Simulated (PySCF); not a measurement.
**Geometry relaxation, with input and output: C$_{6}$H$_{4}$F$_{3}$N**

C$_{6}$H$_{4}$F$_{3}$N (4-(trifluoromethyl)pyridine), computed with PBE0-D3(BJ)/def2-SVP geometry optimisation, gas phase (PySCF 2.14.0).

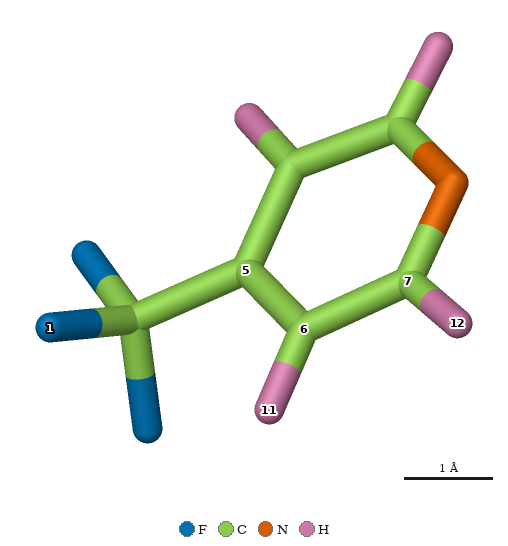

Fig. 1: The input geometry (stick view, seen at a tilt; atoms are numbered from 1 in the order of the input).

## Input
```
{"job": {"xc": "PBE0", "basis": "def2-SVP", "d3": "d3bj", "grid": 1, "kind": "geom"}, "charge": 0, "multiplicity": 1}
F      2.548005     0.525827     0.922799
C      1.963481    -0.045320    -0.145263
F      2.474475    -1.278071    -0.247240
F      2.394003     0.639818    -1.219127
C      0.462089    -0.030672    -0.036820
C     -0.193050     1.191444     0.052044
C     -1.577298     1.172722     0.147259
N     -2.287781     0.059756     0.157568
C     -1.655264    -1.095442     0.077117
C     -0.274309    -1.206139    -0.022394
H      0.359355     2.117684     0.046229
H     -2.142510     2.091871     0.217986
H     -2.281601    -1.976779     0.092155
H      0.209049    -2.167646    -0.086645
```

The first line tells a small driver script what to run in PySCF; the rest is the geometry in Å.

Machine: 1 CPU thread, shared host.

Run as:
```bash
OMP_NUM_THREADS=1 python <driver script> task.json out
```

## Log
```
step   0  E = -584.29534149  max force = 0.017963
step   1  E = -584.29662137  max force = 0.008134
step   2  E = -584.29670636  max force = 0.002145
step   3  E = -584.29673512  max force = 0.000840
step   4  E = -584.29671504  max force = 0.001323
step   5  E = -584.29673850  max force = 0.000388
optimisation converged
```

## Trajectory as extended XYZ (Å, eV, eV/Å), 6 frames, from step=0 to step=5
```
14
Properties=species:S:1:pos:R:3:forces:R:3 step=0 energy=-15899.48609
F     2.5480    0.5258    0.9228   -0.3646  -0.0840  -0.2027
C     1.9635   -0.0453   -0.1453    0.9237   0.0731  -0.0485
F     2.4745   -1.2781   -0.2472   -0.3684   0.0926   0.0432
F     2.3940    0.6398   -1.2191   -0.3253  -0.0963   0.2059
C     0.4621   -0.0307   -0.0368    0.4540  -0.0306  -0.0297
C    -0.1930    1.1914    0.0520   -0.0920  -0.2478  -0.0021
C    -1.5773    1.1727    0.1473    0.2095   0.0340  -0.0122
N    -2.2878    0.0598    0.1576   -0.5831  -0.0313   0.0552
C    -1.6553   -1.0954    0.0771    0.1210   0.0042  -0.0087
C    -0.2743   -1.2061   -0.0224   -0.0041   0.2474   0.0057
H     0.3594    2.1177    0.0462    0.2147   0.4415  -0.0034
H    -2.1425    2.0919    0.2180   -0.1806   0.5177   0.0301
H    -2.2816   -1.9768    0.0922   -0.2221  -0.5046  -0.0007
H     0.2091   -2.1677   -0.0867    0.2175  -0.4158  -0.0322
14
Properties=species:S:1:pos:R:3:forces:R:3 step=1 energy=-15899.52091
F     2.5788    0.7121    0.7046    0.1262   0.0395   0.0698
C     1.9763   -0.0576   -0.1981   -0.4183  -0.0839  -0.1457
F     2.4504   -1.2972   -0.0787    0.1491   0.0377  -0.0010
F     2.3161    0.3984   -1.4075    0.1310  -0.0243   0.0315
C     0.4767   -0.0262   -0.0325    0.0248   0.0219   0.0398
C    -0.1854    1.1977    0.0466    0.0714   0.0618   0.0377
C    -1.5714    1.1864    0.1743   -0.0590   0.0397  -0.0222
N    -2.2967    0.0712    0.2125   -0.0260   0.0163   0.0232
C    -1.6561   -1.0894    0.1344   -0.0332  -0.0415  -0.0019
C    -0.2703   -1.1980    0.0173    0.0513  -0.0695  -0.0570
H     0.3659    2.1411    0.0185   -0.0251  -0.0328  -0.0020
H    -2.1226    2.1320    0.2458    0.0157  -0.0320  -0.0052
H    -2.2738   -1.9953    0.1628    0.0140   0.0314   0.0150
H     0.2139   -2.1747   -0.0443   -0.0219   0.0358   0.0179
14
Properties=species:S:1:pos:R:3:forces:R:3 step=2 energy=-15899.52323
F     2.5756    0.7093    0.7056   -0.0094   0.0960   0.1103
C     1.9727   -0.0583   -0.2019    0.0346  -0.0433  -0.0789
F     2.4697   -1.2892   -0.0823   -0.0669  -0.0691   0.0068
F     2.3337    0.4017   -1.4035   -0.0608   0.0051  -0.0282
C     0.4730   -0.0302   -0.0377    0.0809   0.0129  -0.0163
C    -0.1859    1.1959    0.0471    0.0065   0.0036   0.0003
C    -1.5731    1.1878    0.1733    0.0054  -0.0034   0.0075
N    -2.2995    0.0734    0.2186    0.0127   0.0048  -0.0038
C    -1.6603   -1.0882    0.1376   -0.0132  -0.0372   0.0068
C    -0.2750   -1.2021    0.0090    0.0051   0.0343  -0.0016
H     0.3664    2.1373    0.0189    0.0007  -0.0023   0.0004
H    -2.1223    2.1334    0.2435    0.0022  -0.0003  -0.0022
H    -2.2795   -1.9914    0.1777   -0.0003  -0.0001   0.0009
H     0.2063   -2.1791   -0.0502    0.0025  -0.0011  -0.0021
14
Properties=species:S:1:pos:R:3:forces:R:3 step=3 energy=-15899.52401
F     2.5738    0.7071    0.7074    0.0099   0.0231   0.0180
C     1.9718   -0.0610   -0.2032    0.0048  -0.0182  -0.0380
F     2.4584   -1.2964   -0.0810   -0.0081   0.0012   0.0011
F     2.3328    0.3959   -1.4062   -0.0116  -0.0059   0.0197
C     0.4746   -0.0264   -0.0398   -0.0058  -0.0003  -0.0057
C    -0.1837    1.1997    0.0466   -0.0116  -0.0329  -0.0023
C    -1.5709    1.1876    0.1742   -0.0139   0.0182   0.0075
N    -2.2976    0.0733    0.2207   -0.0026   0.0013  -0.0012
C    -1.6599   -1.0893    0.1388    0.0361   0.0432  -0.0008
C    -0.2744   -1.1975    0.0070    0.0005  -0.0349   0.0046
H     0.3673    2.1416    0.0186    0.0001   0.0027   0.0010
H    -2.1212    2.1323    0.2445   -0.0025   0.0066   0.0002
H    -2.2777   -1.9933    0.1808   -0.0009   0.0016  -0.0006
H     0.2084   -2.1735   -0.0529    0.0055  -0.0058  -0.0035
14
Properties=species:S:1:pos:R:3:forces:R:3 step=4 energy=-15899.52346
F     2.5703    0.7093    0.7061    0.0226  -0.0272  -0.0330
C     1.9710   -0.0630   -0.2046   -0.0301   0.0113  -0.0068
F     2.4555   -1.2991   -0.0798    0.0281   0.0371   0.0003
F     2.3288    0.3921   -1.4088    0.0285  -0.0117   0.0292
C     0.4749   -0.0294   -0.0411   -0.0300  -0.0032   0.0058
C    -0.1843    1.1962    0.0463    0.0225   0.0580   0.0007
C    -1.5713    1.1926    0.1763    0.0468  -0.0680  -0.0078
N    -2.2961    0.0773    0.2229   -0.0012   0.0002   0.0027
C    -1.6565   -1.0843    0.1399   -0.0498  -0.0573   0.0010
C    -0.2722   -1.2015    0.0063   -0.0349   0.0611   0.0058
H     0.3690    2.1367    0.0180    0.0097   0.0046  -0.0004
H    -2.1194    2.1387    0.2471    0.0028  -0.0034   0.0009
H    -2.2766   -1.9867    0.1819   -0.0060  -0.0058   0.0011
H     0.2086   -2.1787   -0.0549   -0.0089   0.0044   0.0006
14
Properties=species:S:1:pos:R:3:forces:R:3 step=5 energy=-15899.52410
F     2.5721    0.7084    0.7077    0.0115  -0.0009  -0.0060
C     1.9714   -0.0613   -0.2035   -0.0076  -0.0041  -0.0179
F     2.4580   -1.2967   -0.0811    0.0059   0.0148   0.0013
F     2.3308    0.3960   -1.4065    0.0058  -0.0069   0.0189
C     0.4746   -0.0281   -0.0400   -0.0109   0.0030  -0.0021
C    -0.1844    1.1977    0.0466    0.0062   0.0118  -0.0027
C    -1.5715    1.1896    0.1746    0.0173  -0.0200   0.0028
N    -2.2970    0.0747    0.2211   -0.0018  -0.0026  -0.0007
C    -1.6580   -1.0872    0.1389   -0.0109  -0.0110   0.0020
C    -0.2731   -1.1998    0.0068   -0.0148   0.0139   0.0063
H     0.3677    2.1390    0.0185    0.0045   0.0027   0.0007
H    -2.1210    2.1349    0.2450    0.0008   0.0007  -0.0001
H    -2.2768   -1.9905    0.1810   -0.0036  -0.0022  -0.0002
H     0.2089   -2.1764   -0.0533   -0.0023   0.0007  -0.0023
```

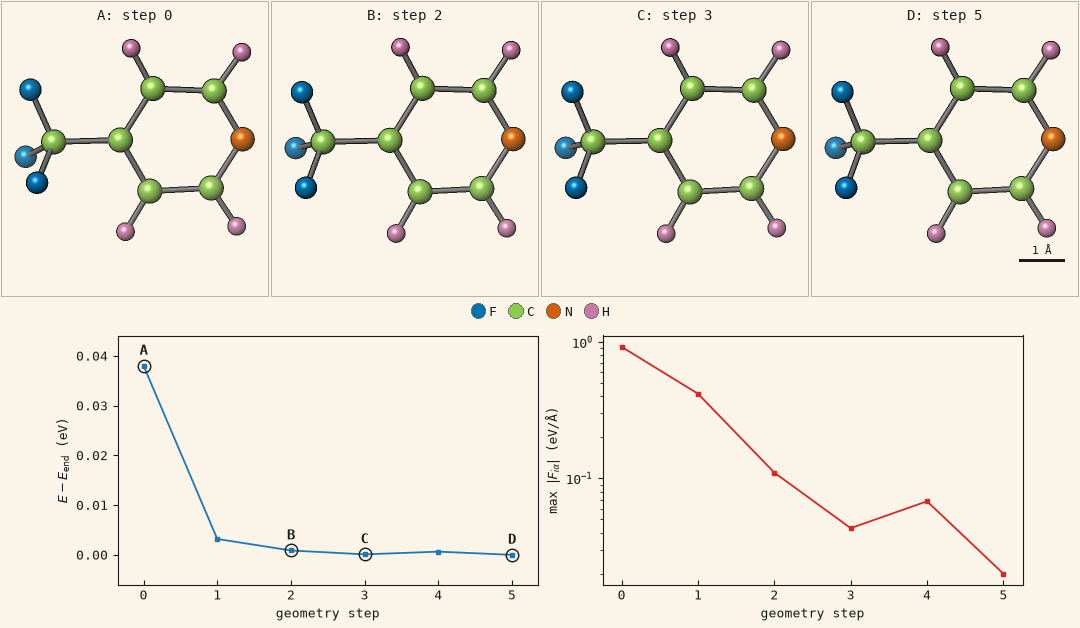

Fig. 2: Frames of the relaxation (ball-and-stick view, seen at a tilt) above the curves, on which the letters mark them (steps are counted from 0).

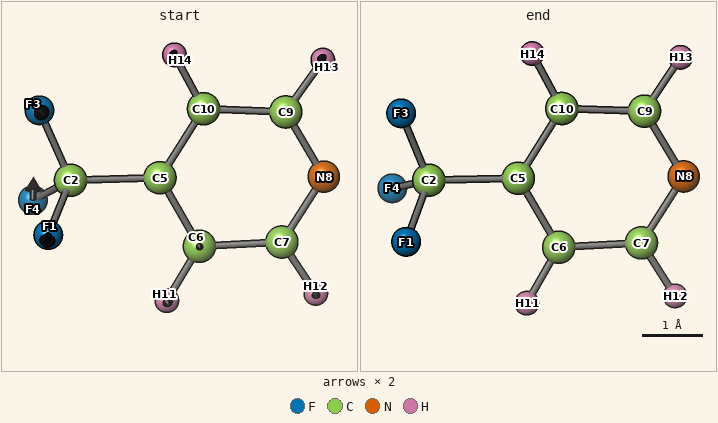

Fig. 3: Before (left) and after (right) the relaxation, at one scale (ball-and-stick view, seen at a tilt). The black arrows give the displacements, magnified 2 times. The largest move after the best rigid fit is that of F4, 0.20 Å. By element the largest moves are F 0.20 Å, H 0.08 Å, C 0.04 Å, N 0.02 Å. Among the contacts that change: C7–H12 1.081 → 1.096 Å, C10–H14 1.078 → 1.091 Å, C7–N8 1.320 → 1.331 Å, C2–F4 1.345 → 1.336 Å. After 5 geometry steps the energy has fallen by 0.038 eV. Largest force component: 0.92 eV/Å at the start, 0.02 eV/Å at the end. (Atoms are counted from 1 in the order of the input.)

## Key numbers

| quantity | value |
| --- | --- |
| outcome | converged |
| total energy | −584.296739 hartree |
| dipole moment | 0.22 D |
| point group | C1 |
| wall time | 2.1 min |
| peak memory | 0.64 GiB |

Hardware: one thread of Arm Neoverse N1. The machine was shared with other jobs.
